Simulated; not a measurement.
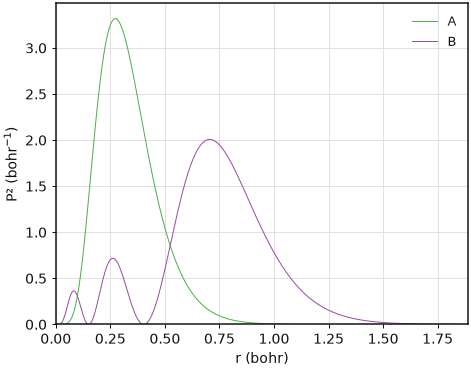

The Pu²⁵⁺ ion; electrons: [Xe] 4f14 5d1 (high spin). Theory: scalar-relativistic Kohn-Sham, PBE, spin-polarised, spherical densities, point nucleus (computed with the in-house radial solver).

The plot shows the radial probability densities P² of 4f up and 5d up.

Which curve belongs to which orbital?

Answer. A is 4f up; B is 5d up. 4f up: outer maximum at 0.273 bohr, ⟨r⟩ = 0.333 bohr, 0 nodes, eigenvalue −1025 eV; 5d up: outer maximum at 0.705 bohr, ⟨r⟩ = 0.726 bohr, 2 nodes, eigenvalue −647.8 eV.

Cost: the run behind this took 5 s of wall time on one thread (processor not recorded).
